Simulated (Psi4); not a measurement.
# Run report: Si$_{2}$H$_{3}$F$_{3}$, energy and gradient calculation

System: Si$_{2}$H$_{3}$F$_{3}$.
Method: wB97X-D/def2-SVP, RKS (Psi4 1.11).

The geometry comes from this level: PBE0-D4/def2-TZVP.

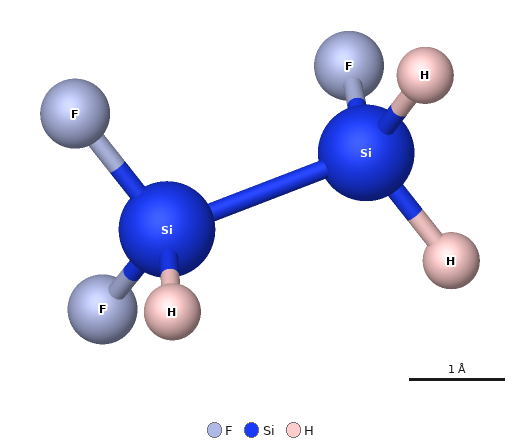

*The structure as given in the input (ball-and-stick view, seen at a tilt).*

The input (f3h3si2.py)
```python
import psi4

psi4.set_memory('1600 MB')
psi4.set_num_threads(1)
psi4.core.set_output_file('psi4.out', False)

mol = psi4.geometry("""
0 1
F     -1.752500    -0.043100     1.476300
Si    -0.254300     0.392800     1.115300
Si     0.291500    -0.342300    -1.054400
F      0.153800    -1.925100    -1.140300
F     -0.725000     0.280100    -2.108500
H     -0.160100     1.872900     1.192400
H      0.668000    -0.214800     2.108000
H      1.663600     0.013900    -1.488500
units angstrom
symmetry c1
""")

psi4.set_options({
    'basis': 'def2-SVP',
    'scf_type': 'df',
    'orbital_optimizer_package': 'ooo',
})

e = psi4.gradient('WB97X-D')
print('gradient / Eh bohr^-1')
print(e.np.round(6))
for k, v in sorted(psi4.core.scalar_variables().items()):
    print(f'{k:45s} {v:18.10f}')
```

Launch command:
```bash
python f3h3si2.py
```

Output
```
gradient() will perform analytic gradient computation.

   => Loading Basis Set <=

    Name: DEF2-SVP
    Role: ORBITAL
    Keyword: BASIS

   => WB97X-D: Empirical Dispersion <=

    Chai and Head-Gordon Dispersion Correction

        s6 =       1.000000

         ---------------------------------------------------------
                                   SCF
                              RKS Reference
                        1 Threads,   1525 MiB Core
         ---------------------------------------------------------

  ==> Geometry <==

    Molecular point group: c1
    Full point group: C1

    Geometry (in Angstrom), charge = 0, multiplicity = 1:

       Center              X                  Y                   Z               Mass
    ------------   -----------------  -----------------  -----------------  -----------------
         F           -1.399680646968     0.206728853634     1.736230473316    18.998403162730
         SI           0.098519353032     0.642628853634     1.375230473316    27.976926534650
         SI           0.644319353032    -0.092471146366    -0.794469526684    27.976926534650
         F            0.506619353032    -1.675271146366    -0.880369526684    18.998403162730
         F           -0.372180646968     0.529928853634    -1.848569526684    18.998403162730
         H            0.192719353032     2.122728853634     1.452330473316     1.007825032230
         H            1.020819353032     0.035028853634     2.367930473316     1.007825032230
         H            2.016419353032     0.263728853634    -1.228569526684     1.007825032230

  Running in c1 symmetry.

  Rotational constants: A =      0.15791  B =      0.05832  C =      0.05384 [cm^-1]
  Rotational constants: A =   4733.89874  B =   1748.36837  C =   1614.12458 [MHz]
  Nuclear repulsion =  306.209348747480135

  Charge       = 0
  Multiplicity = 1
  Electrons    = 58
  Nalpha       = 29
  Nbeta        = 29

  ==> Algorithm <==

  SCF Algorithm Type is DF.
  DIIS enabled.
  MOM disabled.
  Fractional occupation disabled.
  Guess Type is SAD.
  Energy threshold   = 1.00e-08
  Density threshold  = 1.00e-08
  Integral threshold = 1.00e-12

  ==> Primary Basis <==

  Basis Set: DEF2-SVP
    Blend: DEF2-SVP
    Number of shells: 43
    Number of basis functions: 93
    Number of Cartesian functions: 98
    Spherical Harmonics?: true
    Max angular momentum: 2

  ==> DFT Potential <==

   => LibXC <=

    Version 7.1.2

   => Composite Functional: WB97X-D <=

    wB97X-D Hyb-GGA Exchange-Correlation Functional

    Deriv               =              1
    GGA                 =           TRUE
    Meta                =          FALSE

    Exchange Hybrid     =           TRUE
    MP2 Hybrid          =          FALSE

   => Exchange-Correlation Functionals <=

    1.0000   wB97X-D range-separated functional

   => Exact (HF) Exchange <=

    0.7780            HF,LR [omega = 0.2000]
    0.2220               HF

   => LibXC Density Thresholds  <==

    XC_HYB_GGA_XC_WB97X_D:  1.00E-14

   => Molecular Quadrature <=

    Radial Scheme          =       TREUTLER
    Pruning Scheme         =           NONE
    Nuclear Scheme         =       TREUTLER

    Blocking Scheme        =         OCTREE
    BS radius alpha        =              1
    Pruning alpha          =              1
    Radial Points          =             75
    Spherical Points       =            302
    Total Points           =         172811
    Total Blocks           =           1362
    Max Points             =            256
    Max Functions          =             90
    Weights Tolerance      =       1.00E-15

   => Loading Basis Set <=

    Name: (DEF2-SVP AUX)
    Role: JKFIT
    Keyword: DF_BASIS_SCF

  ==> Integral Setup <==

  DFHelper Memory: AOs need 0.100 GiB; user supplied 0.799 GiB.
  SCF_SUBTYPE=INCORE selected. In-core MEM_DF algorithm will be used.
  Using in-core AOs.

  ==> MemDFJK: Density-Fitted J/K Matrices <==

    J tasked:                   Yes
    K tasked:                   Yes
    wK tasked:                  Yes
    Omega:                2.000E-01
    Memory [MiB]:               818
    Algorithm:                 Core
    Schwarz Cutoff:           1E-12
    Mask sparsity (%):       7.7466
    Fitting Condition:        1E-10

   => Auxiliary Basis Set <=

  Basis Set: (DEF2-SVP AUX)
    Blend: DEF2-UNIVERSAL-JKFIT
    Number of shells: 169
    Number of basis functions: 541
    Number of Cartesian functions: 649
    Spherical Harmonics?: true
    Max angular momentum: 4

  Cached 100.0% of DFT collocation blocks in 0.319 [GiB].

  Minimum eigenvalue in the overlap matrix is 8.7159231421E-03.
  Reciprocal condition number of the overlap matrix is 2.1064734336E-03.
    Using symmetric orthogonalization.

  ==> Pre-Iterations <==

  SCF Guess: Superposition of Atomic Densities via on-the-fly atomic UHF (no occupation information).

   -------------------------
    Irrep   Nso     Nmo
   -------------------------
     A         93      93
   -------------------------
    Total      93      93
   -------------------------

  ==> Iterations <==

                           Total Energy        Delta E     RMS |[F,P]|

   @DF-RKS iter SAD:  -879.13482866163520   -8.79135e+02   0.00000e+00
   @DF-RKS iter   1:  -879.84704508809659   -8.79847e+02   6.21883e-03 ADIIS+DIIS
   @DF-RKS iter   2:  -879.84704508809659    0.00000e+00   7.38991e-03 EDIIS+DIIS
   @DF-RKS iter   3:  -879.96156756841970   -1.14522e-01   2.24182e-04 EDIIS+DIIS
   @DF-RKS iter   4:  -879.96189667686974   -3.29108e-04   1.09054e-04 ADIIS+DIIS
   @DF-RKS iter   5:  -879.96194187657932   -4.51997e-05   5.42525e-05 ADIIS+DIIS
   @DF-RKS iter   6:  -879.96195268094084   -1.08044e-05   1.47552e-05 DIIS
   @DF-RKS iter   7:  -879.96195396131077   -1.28037e-06   3.81881e-06 DIIS
   @DF-RKS iter   8:  -879.96195402175317   -6.04424e-08   1.16632e-06 DIIS
   @DF-RKS iter   9:  -879.96195402943431   -7.68114e-09   1.91574e-07 DIIS
   @DF-RKS iter  10:  -879.96195402982710   -3.92788e-10   5.07410e-08 DIIS
   @DF-RKS iter  11:  -879.96195402985961   -3.25144e-11   3.27203e-08 DIIS
   @DF-RKS iter  12:  -879.96195402986075   -1.13687e-12   1.61650e-08 DIIS
   @DF-RKS iter  13:  -879.96195402986177   -1.02318e-12   3.88249e-09 Converged
  Energy and wave function converged.

  ==> Post-Iterations <==

   Electrons on quadrature grid:
      Ntotal   =   57.9999446397 ; deviation = -5.536e-05

    Orbital Energies [Eh]
    ---------------------

    Doubly Occupied:

       1A    -66.348589     2A    -66.314668     3A    -24.819792
       4A    -24.819709     5A    -24.811950     6A     -5.476583
       7A     -5.447973     8A     -3.827033     9A     -3.824687
      10A     -3.821806    11A     -3.798076    12A     -3.794322
      13A     -3.794155    14A     -1.295435    15A     -1.275843
      16A     -1.275751    17A     -0.689892    18A     -0.649349
      19A     -0.590984    20A     -0.576726    21A     -0.570169
      22A     -0.549107    23A     -0.546574    24A     -0.533164
      25A     -0.529489    26A     -0.517236    27A     -0.485387
      28A     -0.440196    29A     -0.383355

    Virtual:

      30A      0.035602    31A      0.061004    32A      0.122692
      33A      0.143732    34A      0.167725    35A      0.186632
      36A      0.196589    37A      0.252764    38A      0.329385
      39A      0.365593    40A      0.385721    41A      0.466889
      42A      0.469233    43A      0.503919    44A      0.516659
      45A      0.519255    46A      0.570604    47A      0.579217
      48A      0.582986    49A      0.612790    50A      0.654015
      51A      0.666282    52A      0.714527    53A      0.896117
      54A      0.918602    55A      0.951855    56A      0.970144
      57A      1.018926    58A      1.277219    59A      1.281674
      60A      1.308274    61A      1.328629    62A      1.338351
      63A      1.345136    64A      1.372353    65A      1.396344
      66A      1.437145    67A      1.551470    68A      1.560027
      69A      1.613022    70A      1.664354    71A      1.668146
      72A      1.747913    73A      1.807917    74A      1.840158
      75A      1.888163    76A      2.108877    77A      2.180151
      78A      2.252043    79A      3.117298    80A      3.130833
      81A      3.138806    82A      3.139512    83A      3.149025
      84A      3.155044    85A      3.157663    86A      3.219910
      87A      3.240670    88A      3.242436    89A      3.255319
      90A      3.348361    91A      3.571051    92A      3.616304
      93A      3.674134

    Final Occupation by Irrep:
              A
    DOCC [    29 ]
    NA   [    29 ]
    NB   [    29 ]

  @DF-RKS Final Energy:  -879.96477834237953

   => Energetics <=

    Nuclear Repulsion Energy =            306.2093487474801350
    One-Electron Energy =               -1832.0727562618235424
    Two-Electron Energy =                 699.3609905164285010
    DFT Exchange-Correlation Energy =     -53.4595370319523511
    Empirical Dispersion Energy =          -0.0028243125122477
    VV10 Nonlocal Energy =                  0.0000000000000000
    Total Energy =                       -879.9647783423795318

Computation Completed

Properties will be evaluated at   0.000000,   0.000000,   0.000000 [a0]

Properties computed using the SCF density matrix

 Multipole Moments:

 ------------------------------------------------------------------------------------
     Multipole            Electronic (a.u.)      Nuclear  (a.u.)        Total (a.u.)
 ------------------------------------------------------------------------------------

 L = 1.  Multiply by 2.5417464519 to convert [e a0] to [Debye]
 Dipole X            :         -3.4708904            4.2377533            0.7668629
 Dipole Y            :         -2.7318850            3.1675089            0.4356239
 Dipole Z            :         -3.0803367            3.3787688            0.2984321
 Magnitude           :                                                    0.9310792

 ------------------------------------------------------------------------------------

	total time  =          5 seconds =       0.08 minutes

         ------------------------------------------------------------
                                   SCF GRAD
         ------------------------------------------------------------

  ==> Geometry <==

    Molecular point group: c1
    Full point group: C1

    Geometry (in Angstrom), charge = 0, multiplicity = 1:

       Center              X                  Y                   Z               Mass
    ------------   -----------------  -----------------  -----------------  -----------------
         F           -1.399680646968     0.206728853634     1.736230473316    18.998403162730
         SI           0.098519353032     0.642628853634     1.375230473316    27.976926534650
         SI           0.644319353032    -0.092471146366    -0.794469526684    27.976926534650
         F            0.506619353032    -1.675271146366    -0.880369526684    18.998403162730
         F           -0.372180646968     0.529928853634    -1.848569526684    18.998403162730
         H            0.192719353032     2.122728853634     1.452330473316     1.007825032230
         H            1.020819353032     0.035028853634     2.367930473316     1.007825032230
         H            2.016419353032     0.263728853634    -1.228569526684     1.007825032230

  Nuclear repulsion =  306.209348747480135

  ==> Basis Set <==

  Basis Set: DEF2-SVP
    Blend: DEF2-SVP
    Number of shells: 43
    Number of basis functions: 93
    Number of Cartesian functions: 98
    Spherical Harmonics?: true
    Max angular momentum: 2

  ==> DFJKGrad: Density-Fitted SCF Gradients <==

    Gradient:                    1
    J tasked:                  Yes
    K tasked:                  Yes
    wK tasked:                 Yes
    Omega:               2.000E-01
    Integrals threads:           1
    Memory [MiB]:             1144
    Schwarz Cutoff:          1E-12
    Fitting Condition:       1E-10

   => Auxiliary Basis Set <=

  Basis Set: (DEF2-SVP AUX)
    Blend: DEF2-UNIVERSAL-JKFIT
    Number of shells: 169
    Number of basis functions: 541
    Number of Cartesian functions: 649
    Spherical Harmonics?: true
    Max angular momentum: 4

  ==> DFT Potential <==

   => LibXC <=

    Version 7.1.2

   => Composite Functional: WB97X-D <=

    wB97X-D Hyb-GGA Exchange-Correlation Functional

    Deriv               =              1
    GGA                 =           TRUE
    Meta                =          FALSE

    Exchange Hybrid     =           TRUE
    MP2 Hybrid          =          FALSE

   => Exchange-Correlation Functionals <=

    1.0000   wB97X-D range-separated functional

   => Exact (HF) Exchange <=

    0.7780            HF,LR [omega = 0.2000]
    0.2220               HF

   => LibXC Density Thresholds  <==

    XC_HYB_GGA_XC_WB97X_D:  1.00E-14

   => Molecular Quadrature <=

    Radial Scheme          =       TREUTLER
    Pruning Scheme         =           NONE
    Nuclear Scheme         =       TREUTLER

    Blocking Scheme        =         OCTREE
    BS radius alpha        =              1
    Pruning alpha          =              1
    Radial Points          =             75
    Spherical Points       =            302
    Total Points           =         172811
    Total Blocks           =           1362
    Max Points             =            256
    Max Functions          =             90
    Weights Tolerance      =       1.00E-15

  -Total Gradient:
     Atom            X                  Y                   Z
    ------   -----------------  -----------------  -----------------
       1        0.017272773473     0.005407149140    -0.003232989686
       2       -0.017150572406    -0.004535066029     0.005233006510
       3       -0.013987891840    -0.011898896668    -0.014296431152
       4        0.002006991677     0.019393533992    -0.000093633151
       5        0.012973195884    -0.008154837975     0.011999479985
       6       -0.000502905494    -0.001081503581     0.000264963829
       7       -0.001105728087     0.000408569697    -0.000405235392
       8       -0.000705517559    -0.000567387368    -0.000656961887

	total time  =          2 seconds =       0.03 minutes
```

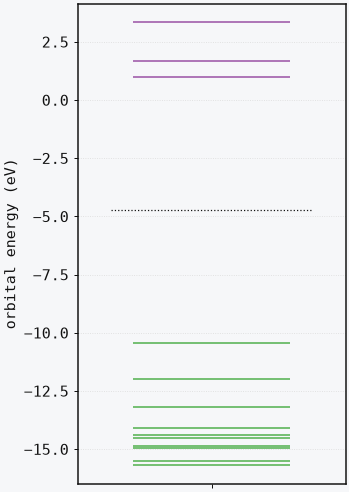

*Orbital energies near the frontier; the dotted line parts filled from empty levels, and levels within 0.02 eV of each other stand side by side.*

Highest filled −10.43 eV, lowest empty 0.97 eV, 11.40 eV apart.

Results in brief

```tsv
quantity	value
outcome	converged
total energy	−879.964778 hartree
dispersion energy	−0.002824 hartree
basis functions	93
largest force	1.197 eV/Å
HOMO	−10.43 eV
LUMO	0.97 eV
dipole moment	2.37 D
hardware	1 thread of Intel Xeon (Granite Rapids), 176 GiB of memory available, shared host
wall time	8.1 s
peak memory	0.62 GiB
```
